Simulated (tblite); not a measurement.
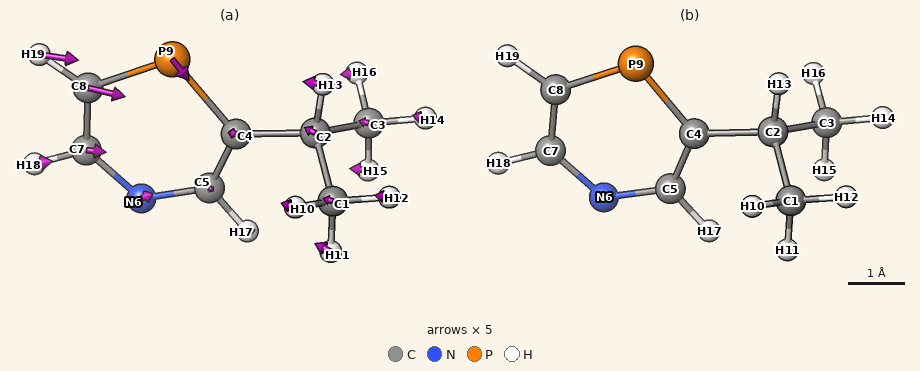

The structure of C$_{7}$H$_{10}$NP before (left) and after (right) a relaxation, at one scale. The purple arrows give the displacements, 5 times their true length.

A ball-and-stick model, seen at a tilt.

Theory: GFN2-xTB geometry optimisation, gas phase (tblite 0.8.0). 

Question: What changed between the two?

Answer: The atom that moves furthest after the best rigid fit is H19 (0.15 Å). Largest moves by element: H 0.15 Å, C 0.14 Å, P 0.11 Å, N 0.06 Å. Near-neighbour distances that change, for instance: C4–P9 1.871 → 1.746 Å, C8–P9 1.834 → 1.733 Å, C5–N6 1.361 → 1.321 Å, C1–H12 1.107 → 1.088 Å. Bond angles that change, for instance: C4–C5–N6 130.9° → 127.7°, C5–C4–P9 119.0° → 122.1°, N6–C7–C8 129.4° → 126.5°. After 31 geometry steps the energy has fallen by 11.2 kcal/mol.

Time and hardware: the GFN2-xTB geometry optimisation behind this (19 atoms in its input) took 0.25 s of wall time on one thread of Arm Neoverse V1, with a peak memory of 0.18 GiB. The host was shared with other jobs.
